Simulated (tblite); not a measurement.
**Run report: C3H5FGe, geometry relaxation**

C3H5FGe, SMILES C#[C][GeH2][CH2]F, computed with GFN2-xTB geometry optimisation, gas phase (tblite 0.8.0).

It belongs to a series of runs on one base structure; here: H on Ge replaced by CH2F.

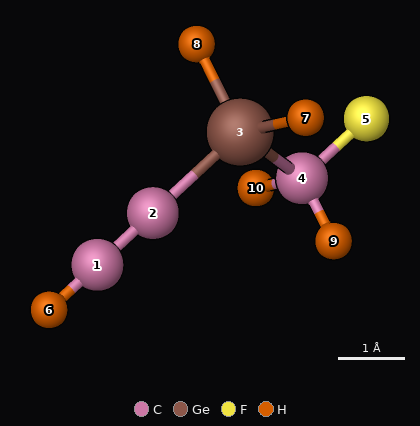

The structure as given in the input (ball-and-stick view, seen at a tilt; atoms are numbered from 1 in the order of the input). Sticks mark near contacts.

### Results in brief

| quantity | value |
| --- | --- |
| outcome | converged |
| total energy | −422.6107 eV |
| hardware | 1 CPU thread, shared host |
| peak memory | 0.18 GiB |

### The input
```
{"job": {"kind": "relax", "xc": "GFN2-xTB", "basis": "xTB"}, "charge": 0, "multiplicity": 1}
C      2.501600     0.077200    -1.032600
C      1.445400    -0.252800    -0.540100
Ge    -0.179200    -0.789800     0.260500
C     -1.371600     0.759900     0.370500
F     -2.568400     0.367200     0.960900
H      3.403600     0.375800    -1.474500
H      0.078400    -1.343100     1.673900
H     -0.846900    -1.874900    -0.613100
H     -0.889600     1.532400     1.005000
H     -1.564500     1.152900    -0.633100
```

The first line tells a small driver script what to run in tblite; the rest is the geometry in Å.

Launched with:
```bash
OMP_NUM_THREADS=1 python <driver script> task.json out
```

### Log
```
step      E/eV     max force
  0    -422.53471    1.110
  1    -422.54382    2.793
  2    -422.58874    0.505
  3    -422.59687    0.267
  4    -422.60243    0.172
  5    -422.60409    0.134
  6    -422.60596    0.163
  7    -422.60719    0.131
  8    -422.60886    0.145
  9    -422.61006    0.104
 10    -422.61053    0.031
 11    -422.61061    0.018
 12    -422.61063    0.015
 13    -422.61067    0.017
 14    -422.61071    0.020
 15    -422.61073    0.012
 16    -422.61074    0.005
```

### Trajectory as extended XYZ (Å, eV, eV/Å), 11 of the 17 frames kept, from step=0 to step=16
```
10
Properties=species:S:1:pos:R:3:forces:R:3 step=0 energy=-422.53471
C     2.5016    0.0772   -1.0326   -0.9360  -0.2590   0.4050
C     1.4454   -0.2528   -0.5401    0.8940   0.2440  -0.3650
Ge   -0.1792   -0.7898    0.2605   -0.1780  -1.0770   0.2010
C    -1.3716    0.7599    0.3705    0.1260   0.2050   0.3290
F    -2.5684    0.3672    0.9609    0.4400   0.3550  -0.2920
H     3.4036    0.3758   -1.4745    0.1720   0.0440  -0.0730
H     0.0784   -1.3431    1.6739   -0.0300   0.1420  -0.5180
H    -0.8469   -1.8749   -0.6131    0.3190   0.3430   0.3430
H    -0.8896    1.5324    1.0050   -0.5450  -0.1450  -0.2800
H    -1.5645    1.1529   -0.6331   -0.2620   0.1490   0.2510
10
Properties=species:S:1:pos:R:3:forces:R:3 step=2 energy=-422.58874
C     2.4972    0.0770   -1.0317    0.0110   0.0250  -0.0340
C     1.4503   -0.2528   -0.5406   -0.1400  -0.1470   0.1260
Ge   -0.1829   -0.8214    0.2657    0.0910  -0.0830  -0.0330
C    -1.3669    0.7645    0.3787    0.2340  -0.3170  -0.3160
F    -2.5556    0.3782    0.9523   -0.0380   0.1610  -0.0060
H     3.4051    0.3759   -1.4749   -0.0130   0.0020   0.0130
H     0.0776   -1.3391    1.6578    0.0230  -0.0310  -0.1840
H    -0.8370   -1.8647   -0.6025    0.1220   0.0210   0.1130
H    -0.9062    1.5292    0.9973   -0.1560   0.2670   0.1040
H    -1.5727    1.1577   -0.6247   -0.1330   0.1020   0.2170
10
Properties=species:S:1:pos:R:3:forces:R:3 step=3 energy=-422.59687
C     2.4967    0.0773   -1.0320   -0.2060  -0.0500   0.0730
C     1.4488   -0.2551   -0.5387    0.1110  -0.0690   0.0030
Ge   -0.1820   -0.8269    0.2658    0.0970   0.0370  -0.0490
C    -1.3625    0.7601    0.3747    0.1860  -0.1710  -0.0860
F    -2.5546    0.3823    0.9511   -0.0200   0.1100  -0.0140
H     3.4051    0.3760   -1.4747   -0.0240   0.0020   0.0160
H     0.0778   -1.3390    1.6528    0.0340  -0.0600  -0.1000
H    -0.8337   -1.8630   -0.5993    0.0760  -0.0530   0.0530
H    -0.9109    1.5331    0.9979   -0.1430   0.1450   0.0190
H    -1.5759    1.1599   -0.6201   -0.1110   0.1070   0.0860
10
Properties=species:S:1:pos:R:3:forces:R:3 step=5 energy=-422.60409
C     2.4924    0.0771   -1.0317   -0.0570  -0.0160   0.0140
C     1.4493   -0.2616   -0.5352    0.0910  -0.0580  -0.0040
Ge   -0.1768   -0.8312    0.2639    0.0310   0.0830  -0.0310
C    -1.3524    0.7528    0.3712   -0.0480   0.1100   0.0590
F    -2.5525    0.3907    0.9483    0.0260   0.0020  -0.0130
H     3.4024    0.3757   -1.4731   -0.0530  -0.0020   0.0260
H     0.0799   -1.3421    1.6439    0.0480  -0.0850   0.0020
H    -0.8272   -1.8644   -0.5942    0.0300  -0.1070  -0.0110
H    -0.9224    1.5408    0.9974   -0.0470   0.0220  -0.0350
H    -1.5836    1.1669   -0.6129   -0.0210   0.0510  -0.0080
10
Properties=species:S:1:pos:R:3:forces:R:3 step=6 energy=-422.60596
C     2.4903    0.0769   -1.0317    0.0620   0.0170  -0.0360
C     1.4513   -0.2661   -0.5336   -0.0090  -0.0710   0.0330
Ge   -0.1739   -0.8289    0.2620   -0.0530   0.0050   0.0090
C    -1.3509    0.7538    0.3714   -0.0950   0.1310   0.0200
F    -2.5513    0.3933    0.9472    0.0060  -0.0340   0.0070
H     3.3995    0.3754   -1.4715   -0.0060   0.0130   0.0010
H     0.0822   -1.3461    1.6414    0.0430  -0.0670  -0.0100
H    -0.8243   -1.8688   -0.5931    0.0420  -0.0660   0.0050
H    -0.9273    1.5443    0.9963    0.0040   0.0380  -0.0040
H    -1.5867    1.1708   -0.6108    0.0050   0.0330  -0.0240
10
Properties=species:S:1:pos:R:3:forces:R:3 step=8 energy=-422.60886
C     2.4883    0.0766   -1.0326    0.0710   0.0110  -0.0280
C     1.4559   -0.2770   -0.5301   -0.0480  -0.0410   0.0280
Ge   -0.1736   -0.8250    0.2601   -0.1170  -0.0680   0.0510
C    -1.3539    0.7626    0.3720   -0.0420   0.0310  -0.0370
F    -2.5501    0.3949    0.9465   -0.0470  -0.0400   0.0330
H     3.3958    0.3764   -1.4698    0.0670   0.0340  -0.0370
H     0.0887   -1.3567    1.6367    0.0190  -0.0230  -0.0370
H    -0.8167   -1.8798   -0.5910    0.0480   0.0090   0.0300
H    -0.9342    1.5535    0.9953    0.0430   0.0650   0.0400
H    -1.5912    1.1792   -0.6096    0.0070   0.0230  -0.0420
10
Properties=species:S:1:pos:R:3:forces:R:3 step=10 energy=-422.61053
C     2.4882    0.0761   -1.0334    0.0080  -0.0150   0.0100
C     1.4589   -0.2857   -0.5276   -0.0050   0.0060  -0.0100
Ge   -0.1787   -0.8248    0.2611   -0.0220  -0.0130   0.0180
C    -1.3580    0.7703    0.3717    0.0070  -0.0230  -0.0130
F    -2.5516    0.3941    0.9475   -0.0270   0.0040   0.0110
H     3.3965    0.3787   -1.4704    0.0210   0.0140  -0.0160
H     0.0940   -1.3652    1.6320   -0.0020  -0.0040  -0.0150
H    -0.8095   -1.8871   -0.5883    0.0140   0.0170   0.0160
H    -0.9370    1.5622    0.9960    0.0100   0.0100   0.0110
H    -1.5940    1.1861   -0.6113   -0.0030   0.0060  -0.0110
10
Properties=species:S:1:pos:R:3:forces:R:3 step=11 energy=-422.61061
C     2.4886    0.0759   -1.0333    0.0080  -0.0140   0.0080
C     1.4587   -0.2855   -0.5278   -0.0010   0.0070  -0.0110
Ge   -0.1795   -0.8253    0.2617    0.0020   0.0060   0.0050
C    -1.3581    0.7700    0.3715   -0.0010  -0.0090  -0.0010
F    -2.5522    0.3940    0.9478   -0.0120   0.0110   0.0020
H     3.3971    0.3791   -1.4708    0.0010   0.0060  -0.0060
H     0.0940   -1.3652    1.6317   -0.0010  -0.0080  -0.0050
H    -0.8092   -1.8867   -0.5879    0.0070   0.0060   0.0080
H    -0.9365    1.5623    0.9963    0.0000  -0.0050  -0.0010
H    -1.5939    1.1862   -0.6117   -0.0030   0.0010   0.0000
10
Properties=species:S:1:pos:R:3:forces:R:3 step=13 energy=-422.61067
C     2.4894    0.0749   -1.0327    0.0100  -0.0060   0.0020
C     1.4582   -0.2847   -0.5286   -0.0020   0.0040  -0.0050
Ge   -0.1796   -0.8253    0.2622    0.0120   0.0110  -0.0040
C    -1.3582    0.7692    0.3714   -0.0120   0.0090   0.0060
F    -2.5531    0.3946    0.9480    0.0010   0.0110  -0.0040
H     3.3974    0.3796   -1.4713   -0.0090   0.0000   0.0020
H     0.0937   -1.3654    1.6315    0.0020  -0.0100   0.0030
H    -0.8089   -1.8858   -0.5874    0.0030  -0.0030   0.0020
H    -0.9362    1.5616    0.9963   -0.0040  -0.0110  -0.0060
H    -1.5939    1.1859   -0.6119   -0.0010  -0.0030   0.0060
10
Properties=species:S:1:pos:R:3:forces:R:3 step=14 energy=-422.61071
C     2.4903    0.0739   -1.0322    0.0080   0.0000  -0.0020
C     1.4580   -0.2843   -0.5293   -0.0030   0.0030   0.0000
Ge   -0.1794   -0.8248    0.2625    0.0110   0.0070  -0.0070
C    -1.3587    0.7690    0.3714   -0.0130   0.0130   0.0070
F    -2.5539    0.3955    0.9480    0.0040   0.0080  -0.0050
H     3.3974    0.3800   -1.4717   -0.0080  -0.0040   0.0030
H     0.0937   -1.3663    1.6312    0.0030  -0.0080   0.0060
H    -0.8083   -1.8855   -0.5867    0.0000  -0.0060  -0.0020
H    -0.9362    1.5612    0.9962   -0.0040  -0.0080  -0.0050
H    -1.5941    1.1859   -0.6118    0.0000  -0.0050   0.0060
10
Properties=species:S:1:pos:R:3:forces:R:3 step=16 energy=-422.61074
C     2.4911    0.0729   -1.0318    0.0000   0.0030  -0.0030
C     1.4581   -0.2843   -0.5298   -0.0010   0.0040   0.0020
Ge   -0.1790   -0.8241    0.2625    0.0010  -0.0020  -0.0010
C    -1.3596    0.7695    0.3716   -0.0020   0.0020   0.0020
F    -2.5546    0.3966    0.9479   -0.0020   0.0040  -0.0010
H     3.3971    0.3804   -1.4719    0.0020  -0.0040   0.0010
H     0.0942   -1.3678    1.6308    0.0030  -0.0020   0.0020
H    -0.8073   -1.8860   -0.5861    0.0000  -0.0030  -0.0030
H    -0.9366    1.5612    0.9960   -0.0010   0.0010   0.0020
H    -1.5946    1.1862   -0.6116   -0.0010  -0.0030   0.0000
```

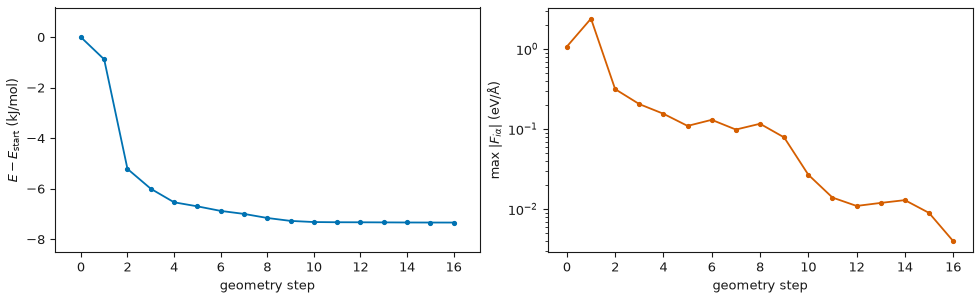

Progress of the relaxation, step by step (steps are counted from 0).

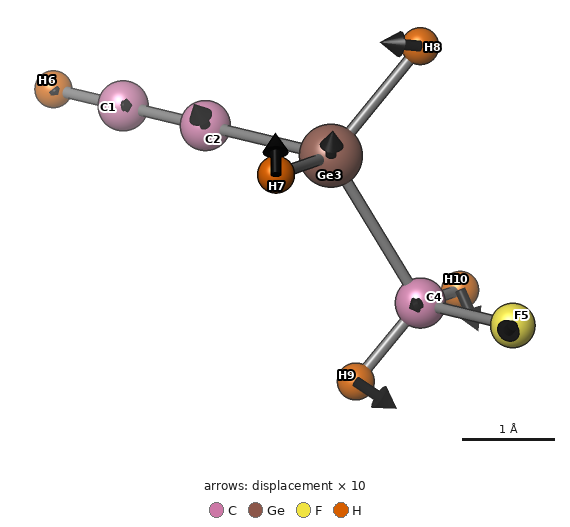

The starting structure with the displacements as black arrows, magnified 10 times (ball-and-stick view, seen at a tilt). The two geometries are laid on each other by the best rigid fit. H9 moves most after the best rigid fit: 0.056 Å. Largest moves by element: H 0.056 Å, C 0.036 Å, F 0.035 Å, Ge 0.034 Å. Distances before and after: Ge3–H7 1.540 → 1.497 Å, Ge3–C4 1.958 → 1.986 Å, C4–H9 1.110 → 1.093 Å, C4–F5 1.391 → 1.378 Å. Among the angles that change: Ge3–C4–H9 108.6° → 112.5°, F5–C4–H10 109.8° → 107.0°, Ge3–C4–H10 109.9° → 112.6°. The energy falls by 7.34 kJ/mol in 16 geometry steps. Largest force component: 1.1 eV/Å at the start, 0.004 eV/Å at the end. (Atoms are counted from 1 in the order of the input.)

The GFN2-xTB geometry optimisation behind this (10 atoms in its input) took 0.11 s (wall time) on one thread of Arm Neoverse N1. The machine was shared with other jobs, which can slow a run.
